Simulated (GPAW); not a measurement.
# Run report: CH₄Zn, excited-state calculation

The run: excited-state calculation of CH₄Zn, SMILES [CH3][ZnH]. Method and program: RT-TDDFT (RPBE)/dzp, scalar-relativistic datasets (GPAW 26.7.0).

The geometry comes from this level: GFN2-xTB.

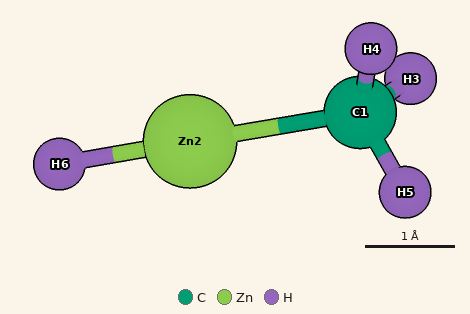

The structure as given in the input (ball-and-stick view, seen at a tilt; atoms are numbered from 1 in the order of the input). Sticks mark near contacts. Bond lengths as drawn: C–H 1.09 Å, C–Zn 2.01 Å and H–Zn 1.54 Å.

## Input (calc.py)
```python
import numpy as np
from ase import Atoms
from gpaw import GPAW
from gpaw.lcaotddft import LCAOTDDFT
from gpaw.lcaotddft.dipolemomentwriter import DipoleMomentWriter
from gpaw.tddft.spectrum import photoabsorption_spectrum

atoms = Atoms("CZnHHHH",
    positions=[[ -0.178160,  -0.412960,  -0.559060],
               [  0.322700,   0.738560,   1.007470],
               [  0.590760,  -1.140830,  -0.806130],
               [ -1.088830,  -0.980150,  -0.385660],
               [ -0.348840,   0.166680,  -1.463090],
               [  0.702370,   1.628690,   2.206470]])
atoms.set_cell([13.0, 13.0, 13.0])
atoms.center()

calc = GPAW(mode="lcao",
            symmetry="off",
            convergence={"density": 1e-08},
            basis="dzp",
            legacy_gpaw=True,
            xc="RPBE",
            h=0.3,
            maxiter=200,
            txt="gs.txt")
atoms.calc = calc
atoms.get_potential_energy()
calc.write("gs.gpw", mode="all")

td = LCAOTDDFT("gs.gpw", txt="td.txt")
DipoleMomentWriter(td, "dm.dat")
td.absorption_kick([1e-05, 0.0, 0.0])
td.propagate(20, 250)
photoabsorption_spectrum("dm.dat", "spec.dat", width=0.5, e_max=20, delta_e=0.1)
spec = np.loadtxt("spec.dat")
w, strength = spec[:, 0], spec[:, 1]
for i in range(1, len(w) - 1):
    if strength[i] > max(strength[i - 1], strength[i + 1], 0.02 * strength.max()):
        print(f'peak at {w[i]:6.2f} eV, S = {strength[i]:.4f} / eV')
```

Run on 1 thread of Intel Xeon (Granite Rapids), 12 GiB of memory available, shared host.

Launched with:
```bash
python3 -u calc.py | tee calc.out
```

## Output
```
Calculating photoabsorption spectrum from file "dm.dat"
Sinc contamination 0.0007369116488586677
Sinc contamination 0.00073691
Calculated photoabsorption spectrum saved to file "spec.dat"
peak at   7.70 eV, S = 0.6102 / eV
peak at   9.60 eV, S = 0.2818 / eV
peak at  11.40 eV, S = 0.2664 / eV
peak at  12.90 eV, S = 0.3750 / eV
peak at  14.30 eV, S = 0.6564 / eV
peak at  15.90 eV, S = 0.3601 / eV
peak at  19.40 eV, S = 0.3641 / eV
```

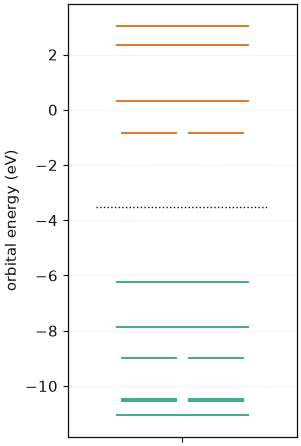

Orbital energies near the frontier; the dotted line parts filled from empty levels, and levels within 0.02 eV of each other stand side by side. Highest filled −6.23 eV, lowest empty −0.84 eV, 5.39 eV apart.

## Key numbers

```json
{"quantity": "outcome", "value": "converged"}
{"quantity": "energy relative to the program's reference atoms", "value": "−20.4839 eV"}
{"quantity": "basis functions", "value": "54"}
{"quantity": "HOMO", "value": "−6.23 eV"}
{"quantity": "LUMO", "value": "−0.84 eV"}
{"quantity": "dipole moment", "value": "0.41 D"}
{"quantity": "wall time", "value": "88 s"}
{"quantity": "peak memory", "value": "0.29 GiB"}
```

On so coarse a grid the energy depends on the position of the molecule, which gives spurious forces.
